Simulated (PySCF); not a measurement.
# Geometry relaxation of C3H13NOSi2

- system: C3H13NOSi2, SMILES C[Si](C)(C)O[SiH2]N
- method: PBE0-D3(BJ)/def2-SVP geometry optimisation, gas phase (PySCF 2.14.0)

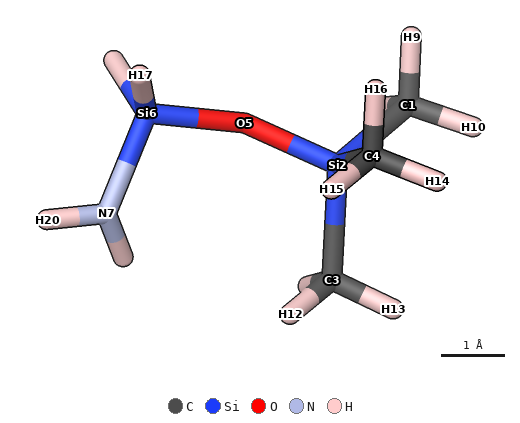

Figure 1. The starting structure (stick view, seen at a tilt; atoms are numbered from 1 in the order of the input). Bond lengths as drawn: C–H 1.07 to 1.12 Å, C–Si 1.87 to 1.90 Å, H–N 0.99 to 1.01 Å, H–Si 1.46 to 1.47 Å, N–Si 1.73 Å and O–Si 1.62 to 1.64 Å.

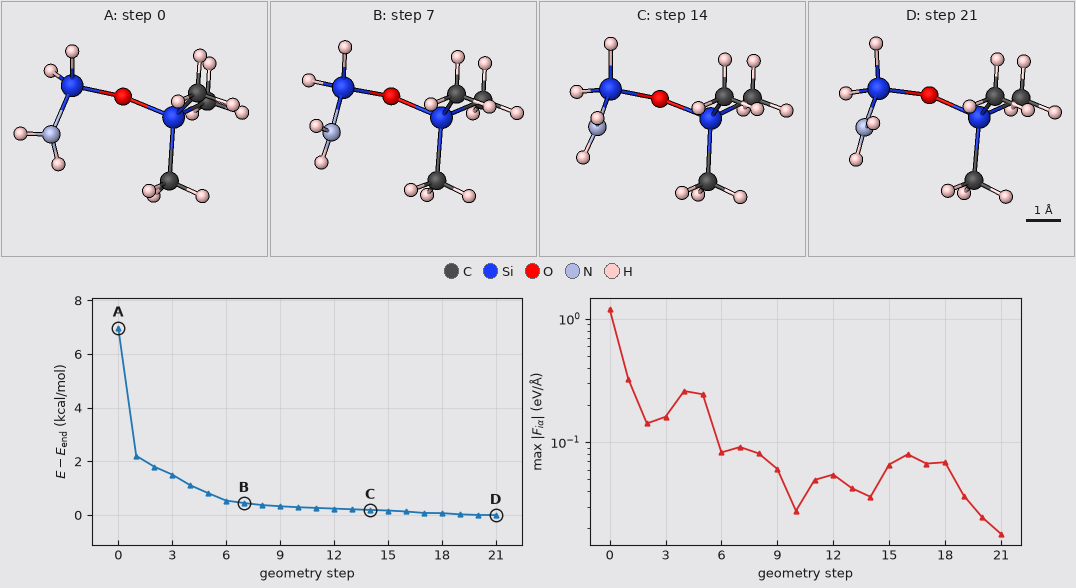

Figure 2. Frames of the relaxation (ball-and-stick view, seen at a tilt) above the curves, on which the letters mark them (steps are counted from 0).

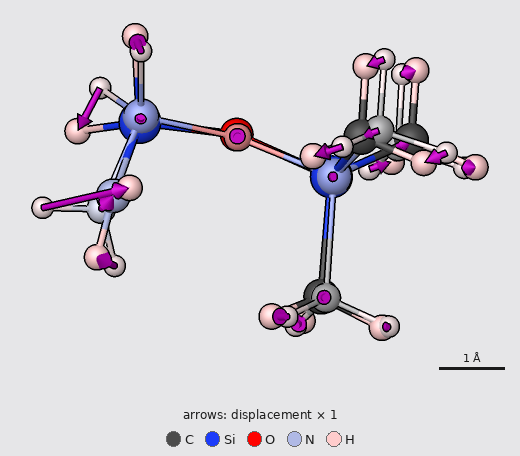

Figure 3. Start (faint) and end (solid) with the displacements as pink arrows, at true length (ball-and-stick view, seen at a tilt). The two geometries are laid on each other by the best rigid fit. H20 moves most after the best rigid fit: 1.66 Å. Largest moves by element: H 1.66 Å, N 0.43 Å, O 0.35 Å, C 0.30 Å, Si 0.19 Å. Among the contacts that change: O5–Si6 1.618 → 1.659 Å, Si2–O5 1.636 → 1.673 Å, C1–Si2 1.903 → 1.869 Å, Si6–H17 1.460 → 1.492 Å. Among the angles that change: Si2–O5–Si6 152.6° → 138.0°, N7–Si6–H18 116.9° → 108.3°, O5–Si6–N7 107.1° → 115.1°. After 21 geometry steps the energy has fallen by 6.99 kcal/mol. Largest force component: 1.2 eV/Å at the start, 0.018 eV/Å at the end. (Atoms are counted from 1 in the order of the input.)

These pictures come from the run below.

## Input
```
{"job": {"xc": "PBE0", "basis": "def2-SVP", "d3": "d3bj", "grid": 2, "kind": "geom", "shake": 0.01}, "charge": 0, "multiplicity": 1}
C     -0.446592     0.369131     2.471148
Si    -0.448708    -0.146950     0.639585
C      0.240098    -1.906158     0.444478
C     -2.142504    -0.034404    -0.142438
O      0.549028     0.903125    -0.121055
Si     1.246380     1.520600    -1.443494
N      1.797856     0.185181    -2.397624
H      0.542232     0.366983     2.897801
H     -0.837487     1.415661     2.592447
H     -1.110511    -0.254851     3.067221
H      1.263529    -1.970059     0.851442
H      0.296108    -2.199706    -0.584512
H     -0.369457    -2.623649     0.975894
H     -2.895826    -0.702063     0.354997
H     -2.147772    -0.310362    -1.191792
H     -2.575464     0.984842    -0.059444
H      0.265720     2.231108    -2.258874
H      2.273040     2.398169    -0.872534
H      2.221353    -0.599362    -1.926440
H      2.233119     0.377480    -3.263684
```

The first line tells a small driver script what to run in PySCF; the rest is the geometry in Å.

Command:
```bash
OMP_NUM_THREADS=1 python <driver script> task.json out
```

## Output
```
step   0  E = -830.35442656  max force = 0.023410
step   1  E = -830.36204030  max force = 0.006345
step   2  E = -830.36268626  max force = 0.002758
step   3  E = -830.36315599  max force = 0.003125
step   4  E = -830.36378794  max force = 0.005056
step   5  E = -830.36425812  max force = 0.004755
step   6  E = -830.36470310  max force = 0.001607
step   7  E = -830.36484737  max force = 0.001778
step   8  E = -830.36496764  max force = 0.001577
step   9  E = -830.36503903  max force = 0.001181
step  10  E = -830.36509699  max force = 0.000541
step  11  E = -830.36513644  max force = 0.000962
step  12  E = -830.36517872  max force = 0.001064
step  13  E = -830.36521853  max force = 0.000824
step  14  E = -830.36525638  max force = 0.000703
step  15  E = -830.36529176  max force = 0.001281
step  16  E = -830.36534970  max force = 0.001552
step  17  E = -830.36543682  max force = 0.001305
step  18  E = -830.36544695  max force = 0.001337
step  19  E = -830.36551841  max force = 0.000720
step  20  E = -830.36555518  max force = 0.000478
step  21  E = -830.36556330  max force = 0.000351
optimisation converged
```

## Trajectory as extended XYZ (Å, eV, eV/Å), 11 of the 22 frames kept, from step=0 to step=21
```
20
Properties=species:S:1:pos:R:3:forces:R:3 step=0 energy=-22595.09483
C    -0.4466    0.3691    2.4712   -1.0727   0.8878  -0.8705
Si   -0.4487   -0.1469    0.6396   -0.2473  -0.7585   0.8331
C     0.2401   -1.9062    0.4445    0.3706   1.0572   0.7589
C    -2.1425   -0.0344   -0.1424   -1.0392   0.0300   0.9327
O     0.5490    0.9031   -0.1211    0.0286   0.1230   0.4872
Si    1.2464    1.5206   -1.4435    0.3371  -0.6502  -0.3163
N     1.7979    0.1852   -2.3976   -0.6985   0.1615   0.9562
H     0.5422    0.3670    2.8978    0.7955  -0.1699   0.2839
H    -0.8375    1.4157    2.5924    0.2417  -0.5735  -0.2398
H    -1.1105   -0.2549    3.0672   -0.1432  -0.3915   0.2709
H     1.2635   -1.9701    0.8514   -0.0529   0.0482   0.0673
H     0.2961   -2.1997   -0.5845   -0.0559  -0.2399  -1.0832
H    -0.3695   -2.6237    0.9759   -0.4161  -0.4883   0.3402
H    -2.8958   -0.7021    0.3550    0.5384   0.2632  -0.1803
H    -2.1478   -0.3104   -1.1918    0.1714  -0.1081  -0.5720
H    -2.5755    0.9848   -0.0594    0.2567  -0.1687  -0.0614
H     0.2657    2.2311   -2.2589   -0.2691   0.5473  -0.4186
H     2.2730    2.3982   -0.8725    0.4411   0.5162  -0.0847
H     2.2214   -0.5994   -1.9264    0.2432  -0.1531   0.1003
H     2.2331    0.3775   -3.2637    0.5705   0.0670  -1.2038
20
Properties=species:S:1:pos:R:3:forces:R:3 step=2 energy=-22595.31959
C    -0.6477    0.3519    2.4588    0.0836   0.0506   0.0305
Si   -0.4560   -0.1540    0.6684   -0.0523  -0.0237  -0.0503
C     0.3190   -1.8536    0.5224   -0.0287  -0.0579  -0.0122
C    -2.1150   -0.0989   -0.2006   -0.0376  -0.0127  -0.0359
O     0.5757    0.9446   -0.0495    0.0349   0.1137   0.1418
Si    1.2830    1.5329   -1.4117   -0.0397   0.0284  -0.0558
N     1.8098    0.1855   -2.3597    0.0123  -0.0383   0.0199
H     0.3286    0.3501    2.9700   -0.0221   0.0038  -0.0036
H    -1.0643    1.3695    2.5365    0.0054  -0.0378  -0.0113
H    -1.3161   -0.3340    3.0025   -0.0137  -0.0100  -0.0134
H     1.3239   -1.8723    0.9732   -0.0046   0.0110   0.0105
H     0.4136   -2.1406   -0.5372    0.0087   0.0180   0.0035
H    -0.2924   -2.6185    1.0277    0.0074  -0.0007  -0.0054
H    -2.8337   -0.7912    0.2686    0.0207   0.0167  -0.0077
H    -2.0246   -0.3756   -1.2633    0.0228  -0.0015   0.0150
H    -2.5435    0.9150   -0.1525   -0.0003  -0.0074   0.0033
H     0.3286    2.3153   -2.2571    0.0092  -0.0221  -0.0274
H     2.3552    2.4739   -0.9563    0.0028  -0.0459   0.0373
H     2.3690   -0.5257   -1.8989    0.0462   0.0232  -0.0163
H     2.1403    0.3320   -3.3075   -0.0552  -0.0073  -0.0224
20
Properties=species:S:1:pos:R:3:forces:R:3 step=4 energy=-22595.34957
C    -0.6643    0.3271    2.4984   -0.2600   0.1296  -0.0595
Si   -0.4171   -0.1158    0.7019   -0.0023  -0.1403  -0.0947
C     0.3656   -1.8106    0.5261    0.0910   0.0665   0.0674
C    -2.0101   -0.0480   -0.2847   -0.1103  -0.0099   0.2366
O     0.6354    1.0205    0.0766    0.1061   0.1313   0.1299
Si    1.2578    1.5180   -1.3624   -0.1038  -0.1737  -0.1306
N     1.6440    0.1111   -2.2984    0.0724   0.0486   0.0628
H     0.2814    0.3136    3.0565    0.0827  -0.0128   0.0014
H    -1.1001    1.3393    2.5869    0.0516  -0.1391   0.0243
H    -1.3553   -0.3886    2.9704   -0.0171   0.0187   0.0740
H     1.3355   -1.8365    1.0507   -0.0286  -0.0352  -0.0267
H     0.5423   -2.0284   -0.5379    0.0024  -0.0181  -0.0229
H    -0.2686   -2.6058    0.9461   -0.0272  -0.0194   0.0048
H    -2.7492   -0.7716    0.1058    0.0604   0.0929  -0.0812
H    -1.8107   -0.2927   -1.3380    0.0010  -0.0179  -0.0580
H    -2.4587    0.9584   -0.2425   -0.0040  -0.0499  -0.0177
H     0.2583    2.2614   -2.1868    0.0399   0.0925  -0.0145
H     2.3984    2.4094   -1.0047    0.0461   0.0484  -0.0359
H     2.3247   -0.5430   -1.9259    0.0436  -0.0121  -0.0291
H     1.7439    0.1885   -3.3042   -0.0440  -0.0003  -0.0304
20
Properties=species:S:1:pos:R:3:forces:R:3 step=6 energy=-22595.37447
C    -0.7302    0.3152    2.5114   -0.0826  -0.0158  -0.0309
Si   -0.3676   -0.1077    0.7267    0.0140   0.0186   0.0189
C     0.4133   -1.8065    0.5837    0.0467   0.0563   0.0266
C    -1.9022   -0.0182   -0.3483    0.0309  -0.0110   0.0104
O     0.7310    1.0465    0.1839   -0.0135  -0.0750  -0.0659
Si    1.2642    1.4946   -1.3167   -0.0090  -0.0037  -0.0008
N     1.5075    0.0947   -2.3091    0.0655   0.0197   0.0328
H     0.1897    0.2909    3.1150    0.0131   0.0013   0.0021
H    -1.1652    1.3232    2.5933    0.0093   0.0129   0.0069
H    -1.4466   -0.3999    2.9470    0.0146   0.0025   0.0132
H     1.3365   -1.8625    1.1825   -0.0029  -0.0101  -0.0097
H     0.6709   -2.0037   -0.4681   -0.0050  -0.0229  -0.0068
H    -0.2662   -2.5996    0.9332   -0.0153   0.0030  -0.0049
H    -2.6656   -0.7442   -0.0275   -0.0054  -0.0073   0.0059
H    -1.6285   -0.2512   -1.3899   -0.0296   0.0053  -0.0106
H    -2.3548    0.9853   -0.3284    0.0052   0.0068   0.0044
H     0.2535    2.3080   -2.0591    0.0106   0.0222   0.0141
H     2.4902    2.3096   -1.0682    0.0039  -0.0006  -0.0060
H     2.2828   -0.5326   -2.1208   -0.0113   0.0048  -0.0106
H     1.3405    0.1643   -3.3068   -0.0391  -0.0071   0.0106
20
Properties=species:S:1:pos:R:3:forces:R:3 step=8 energy=-22595.38167
C    -0.7733    0.3349    2.4907    0.0673  -0.0304   0.0299
Si   -0.3376   -0.1251    0.7307    0.0259   0.0753   0.0227
C     0.4378   -1.8287    0.6514   -0.0249  -0.0213  -0.0178
C    -1.8450   -0.0408   -0.3813    0.0249  -0.0150  -0.0811
O     0.7952    1.0072    0.2081   -0.0662  -0.0673  -0.0516
Si    1.3055    1.4919   -1.2902    0.0196   0.0544   0.0469
N     1.4112    0.1408   -2.3658    0.0212   0.0180  -0.0264
H     0.1288    0.3188    3.1234   -0.0232   0.0063  -0.0009
H    -1.1996    1.3479    2.5401   -0.0123   0.0294  -0.0112
H    -1.5049   -0.3653    2.9246    0.0036  -0.0060  -0.0200
H     1.3369   -1.8902    1.2838    0.0078   0.0116   0.0074
H     0.7280   -2.0593   -0.3857   -0.0037   0.0036   0.0069
H    -0.2700   -2.6029    0.9894    0.0117  -0.0001   0.0008
H    -2.6225   -0.7517   -0.0619   -0.0156  -0.0136   0.0267
H    -1.5666   -0.2899   -1.4185    0.0027   0.0092   0.0221
H    -2.2862    0.9681   -0.3809   -0.0026   0.0125   0.0135
H     0.3340    2.4270   -1.9351   -0.0081  -0.0191  -0.0011
H     2.6014    2.1987   -1.0633   -0.0042  -0.0306   0.0153
H     2.1730   -0.5251   -2.2991   -0.0058   0.0040   0.0025
H     1.1072    0.2501   -3.3266   -0.0182  -0.0211   0.0156
20
Properties=species:S:1:pos:R:3:forces:R:3 step=10 energy=-22595.38519
C    -0.7806    0.3555    2.4779    0.0221   0.0133   0.0086
Si   -0.3317   -0.1356    0.7300    0.0111  -0.0047   0.0182
C     0.4389   -1.8430    0.6873   -0.0257  -0.0221  -0.0072
C    -1.8326   -0.0651   -0.3923   -0.0199   0.0128   0.0181
O     0.8112    0.9748    0.1991   -0.0278   0.0186  -0.0034
Si    1.3347    1.4921   -1.2813    0.0071  -0.0139  -0.0083
N     1.3787    0.1824   -2.4093    0.0266   0.0244  -0.0143
H     0.1120    0.3522    3.1230   -0.0008  -0.0009  -0.0010
H    -1.2074    1.3706    2.5014   -0.0050  -0.0125  -0.0004
H    -1.5177   -0.3377    2.9131   -0.0081   0.0004  -0.0022
H     1.3359   -1.8901    1.3243    0.0030   0.0057  -0.0013
H     0.7328   -2.0976   -0.3430    0.0058   0.0075  -0.0003
H    -0.2695   -2.6104    1.0387    0.0076  -0.0001   0.0060
H    -2.6136   -0.7660   -0.0557    0.0065   0.0038  -0.0105
H    -1.5564   -0.3283   -1.4251    0.0118  -0.0038  -0.0019
H    -2.2684    0.9468   -0.4009   -0.0020  -0.0066  -0.0055
H     0.3975    2.4901   -1.8795   -0.0028  -0.0013  -0.0011
H     2.6658    2.1193   -1.0354    0.0053  -0.0072   0.0008
H     2.1203   -0.5079   -2.3966   -0.0005  -0.0035   0.0005
H     1.0033    0.3043   -3.3420   -0.0142  -0.0097   0.0052
20
Properties=species:S:1:pos:R:3:forces:R:3 step=13 energy=-22595.38850
C    -0.7785    0.3901    2.4802   -0.0424   0.0034  -0.0219
Si   -0.3334   -0.1319    0.7403    0.0037  -0.0386  -0.0032
C     0.4339   -1.8422    0.7250    0.0242   0.0216   0.0068
C    -1.8325   -0.0814   -0.3878    0.0049   0.0085   0.0325
O     0.8102    0.9571    0.1788   -0.0100   0.0412   0.0107
Si    1.3657    1.4723   -1.2924   -0.0064  -0.0393  -0.0061
N     1.3832    0.2132   -2.4706    0.0315   0.0168  -0.0110
H     0.1113    0.4044    3.1280    0.0117  -0.0016   0.0006
H    -1.2175    1.4002    2.4842    0.0110  -0.0015   0.0061
H    -1.5136   -0.3016    2.9219    0.0070   0.0024   0.0109
H     1.3397   -1.8638    1.3516   -0.0045  -0.0098  -0.0018
H     0.7244   -2.1125   -0.3023   -0.0038  -0.0053  -0.0018
H    -0.2603   -2.6096    1.1021   -0.0094   0.0000  -0.0027
H    -2.6119   -0.7840   -0.0520    0.0019  -0.0019  -0.0103
H    -1.5399   -0.3576   -1.4129   -0.0116  -0.0037  -0.0096
H    -2.2751    0.9269   -0.4166    0.0028  -0.0011  -0.0043
H     0.4643    2.5241   -1.8501    0.0076   0.0134   0.0078
H     2.7330    2.0059   -1.0347    0.0028   0.0101  -0.0136
H     2.1274   -0.4682   -2.5480   -0.0048  -0.0110   0.0130
H     0.8229    0.2648   -3.3111   -0.0163  -0.0035  -0.0022
20
Properties=species:S:1:pos:R:3:forces:R:3 step=15 energy=-22595.39049
C    -0.7642    0.4256    2.4829    0.0006  -0.0187   0.0084
Si   -0.3402   -0.1163    0.7444    0.0055  -0.0073  -0.0287
C     0.4375   -1.8219    0.7355    0.0200   0.0110  -0.0010
C    -1.8565   -0.0906   -0.3626    0.0242  -0.0235  -0.0437
O     0.7843    0.9697    0.1444   -0.0131   0.0204   0.0193
Si    1.3809    1.4544   -1.3239    0.0086   0.0030   0.0420
N     1.4116    0.2177   -2.5184   -0.0073   0.0106  -0.0659
H     0.1391    0.4587    3.1119   -0.0032   0.0028  -0.0021
H    -1.2149    1.4298    2.4844    0.0047   0.0150  -0.0057
H    -1.4802   -0.2693    2.9504    0.0058   0.0017  -0.0013
H     1.3583   -1.8297    1.3399   -0.0044  -0.0048   0.0065
H     0.7086   -2.1025   -0.2947   -0.0056  -0.0057   0.0030
H    -0.2415   -2.5903    1.1377   -0.0080   0.0014  -0.0075
H    -2.6233   -0.8045   -0.0232   -0.0074   0.0006   0.0224
H    -1.5735   -0.3695   -1.3909   -0.0126   0.0066   0.0072
H    -2.3135    0.9108   -0.3965    0.0014   0.0085   0.0110
H     0.5130    2.5429   -1.8625    0.0044  -0.0024  -0.0022
H     2.7714    1.9246   -1.0715   -0.0040   0.0057  -0.0023
H     2.1603   -0.4529   -2.6279    0.0032  -0.0187   0.0388
H     0.6959    0.1194   -3.2260   -0.0130  -0.0063   0.0018
20
Properties=species:S:1:pos:R:3:forces:R:3 step=17 energy=-22595.39444
C    -0.7318    0.4461    2.4813    0.0597  -0.0164   0.0334
Si   -0.3514   -0.0877    0.7309    0.0000   0.0335  -0.0198
C     0.4509   -1.7815    0.6931   -0.0169  -0.0199  -0.0145
C    -1.9026   -0.0874   -0.3265   -0.0037  -0.0310  -0.0659
O     0.7286    1.0278    0.1055    0.0028  -0.0024   0.0175
Si    1.3727    1.4513   -1.3635    0.0056   0.0349   0.0348
N     1.4570    0.1755   -2.5136   -0.0063  -0.0094  -0.0671
H     0.1963    0.4944    3.0732   -0.0169   0.0027  -0.0002
H    -1.1920    1.4458    2.4985   -0.0117   0.0062  -0.0116
H    -1.4163   -0.2575    2.9810   -0.0108   0.0002  -0.0136
H     1.3852   -1.7911    1.2756    0.0008   0.0082   0.0090
H     0.6964   -2.0563   -0.3451    0.0072   0.0017   0.0052
H    -0.2163   -2.5557    1.1045    0.0054   0.0008  -0.0034
H    -2.6442   -0.8169    0.0360   -0.0027   0.0100   0.0298
H    -1.6628   -0.3548   -1.3691    0.0080   0.0087   0.0171
H    -2.3778    0.9060   -0.3360   -0.0010   0.0058   0.0119
H     0.5239    2.5260   -1.9556   -0.0106  -0.0187  -0.0113
H     2.7608    1.9269   -1.1100   -0.0054  -0.0089   0.0169
H     2.1947   -0.5169   -2.5179    0.0004  -0.0181   0.0264
H     0.6819   -0.0878   -3.1085   -0.0039   0.0121   0.0055
20
Properties=species:S:1:pos:R:3:forces:R:3 step=19 energy=-22595.39666
C    -0.7289    0.4385    2.4787    0.0267   0.0024   0.0086
Si   -0.3513   -0.0800    0.7229    0.0029   0.0123   0.0019
C     0.4603   -1.7698    0.6738   -0.0162  -0.0121  -0.0064
C    -1.9069   -0.0838   -0.3274   -0.0165   0.0024   0.0010
O     0.7191    1.0505    0.1079    0.0019   0.0003   0.0141
Si    1.3725    1.4549   -1.3620   -0.0076  -0.0044  -0.0237
N     1.4597    0.1577   -2.4915    0.0370   0.0352   0.0017
H     0.1987    0.4865    3.0707   -0.0061  -0.0013   0.0024
H    -1.1912    1.4377    2.4996   -0.0077  -0.0054  -0.0011
H    -1.4129   -0.2686    2.9736   -0.0093  -0.0005  -0.0071
H     1.3891   -1.7817    1.2653    0.0004   0.0063   0.0031
H     0.7143   -2.0365   -0.3642    0.0074   0.0034   0.0006
H    -0.2085   -2.5489    1.0732    0.0058  -0.0012   0.0002
H    -2.6430   -0.8127    0.0482    0.0014   0.0046   0.0007
H    -1.6776   -0.3480   -1.3721    0.0092  -0.0037   0.0029
H    -2.3835    0.9094   -0.3266    0.0001  -0.0013  -0.0030
H     0.5294    2.5129   -1.9907   -0.0098  -0.0104  -0.0026
H     2.7537    1.9424   -1.0951    0.0021  -0.0127   0.0072
H     2.1584   -0.5724   -2.4331   -0.0187  -0.0131  -0.0091
H     0.7018   -0.0818   -3.1175   -0.0029  -0.0009   0.0085
20
Properties=species:S:1:pos:R:3:forces:R:3 step=21 energy=-22595.39788
C    -0.7385    0.4434    2.4758   -0.0074   0.0053  -0.0078
Si   -0.3449   -0.0807    0.7251   -0.0027  -0.0092   0.0046
C     0.4666   -1.7714    0.6912    0.0040   0.0062   0.0026
C    -1.8930   -0.0884   -0.3371   -0.0005   0.0087   0.0181
O     0.7334    1.0423    0.1118    0.0008  -0.0024  -0.0055
Si    1.3886    1.4495   -1.3574   -0.0044   0.0002   0.0041
N     1.4315    0.1769   -2.5166    0.0138  -0.0052  -0.0062
H     0.1793    0.4926    3.0820    0.0015  -0.0023   0.0019
H    -1.2037    1.4414    2.4872    0.0021  -0.0011   0.0031
H    -1.4317   -0.2627    2.9598    0.0006  -0.0014   0.0008
H     1.3875   -1.7754    1.2954   -0.0011  -0.0015  -0.0006
H     0.7373   -2.0418   -0.3416   -0.0001  -0.0002  -0.0015
H    -0.2032   -2.5517    1.0860   -0.0013  -0.0013  -0.0022
H    -2.6338   -0.8110    0.0410   -0.0009  -0.0012  -0.0062
H    -1.6535   -0.3640   -1.3764   -0.0013  -0.0047  -0.0032
H    -2.3666    0.9060   -0.3497    0.0019  -0.0003  -0.0064
H     0.5682    2.5387   -1.9621    0.0036   0.0049   0.0041
H     2.7866    1.8845   -1.0890    0.0017   0.0061  -0.0059
H     2.0964   -0.5851   -2.4728   -0.0037  -0.0028   0.0067
H     0.6467   -0.0368   -3.1188   -0.0067   0.0023  -0.0005
```

## Summary

| quantity | value |
| --- | --- |
| outcome | converged |
| total energy | −830.365563 hartree |
| dipole moment | 2.01 D |
| point group | C1 |
| hardware | 1 CPU thread, shared host |
| wall time | 7.4 min |
| peak memory | 0.84 GiB |

Hardware used: one thread of Arm Neoverse V1. The machine was shared with other jobs.
